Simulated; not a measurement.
# W: single-point calculation

- system: W (3 atoms in the cell)
- method: DFT, PBE, all-electron LAPW

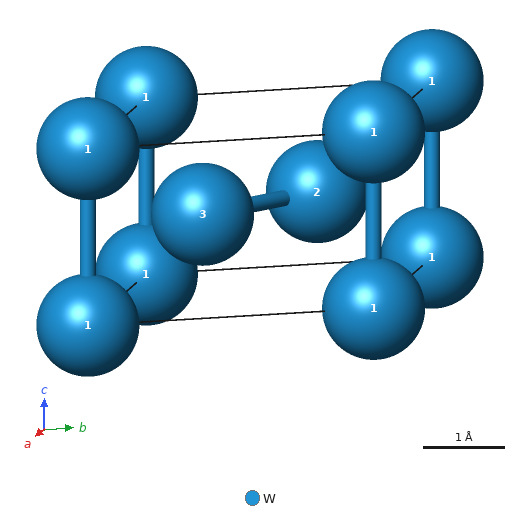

The input geometry (ball-and-stick view of the cell of the calculation, seen slightly off an axis; atoms are numbered from 1 in the order of the input).

Input
```yaml
crystal:
  lattice:
    - [3.7582369724, 0.0, 0.0]
    - [-1.8791184862, 3.2547286916, 0.0]
    - [0.0, 0.0, 2.2316388807]
  atoms:
    - { symbol: W, position: [0.0, 0.0, 0.0] }
    - { symbol: W, position: [0.3333333333, 0.6666666667, 0.5] }
    - { symbol: W, position: [0.6666666667, 0.3333333333, 0.5] }
kpoints:
  mp_grid: { grid: [8, 8, 11] }
scf:
  occupations: { method: fermi_dirac, width: 0.08 }
  convergence: { dr2_threshold: -1.0e-06 }
  max_iter: 100
hamiltonian:
  xc: pbe
  pseudopotentials: { kind: all_electron, lapw: { basis_error: 0.001 } }
output:
  forces: true
  stress: true
  eigenvalues: true
  populations: true
```

Machine: 1 thread of Arm Neoverse V2, 24 GiB of memory available, shared host.

Run as:
```bash
dft run input.yaml --threads 1 --pin off --max-ram 3072MiB --backend cpu --events-out ev --progress --plain --runs-dir out
```

Output
```
Error: invalid value for `scf.convergence.dr2_threshold`: must be finite and > 0; got -0.000001 eV
```

What the run reported

- outcome: refused by the program
- space group (tolerance 0.01 Å): P6/mmm (191)

Diagnosis

This input holds a deliberate fault: a threshold that can't be met (`scf.convergence.dr2_threshold`). The program refused the input: “invalid value for `scf.convergence.dr2_threshold`: must be finite and > 0; got -0.000001 eV”

Timing: the run behind this (3 atoms in its input) lasted 0.02 s of wall time on one thread of Arm Neoverse V2. The machine was shared, so the time is rough. The program was a development build.
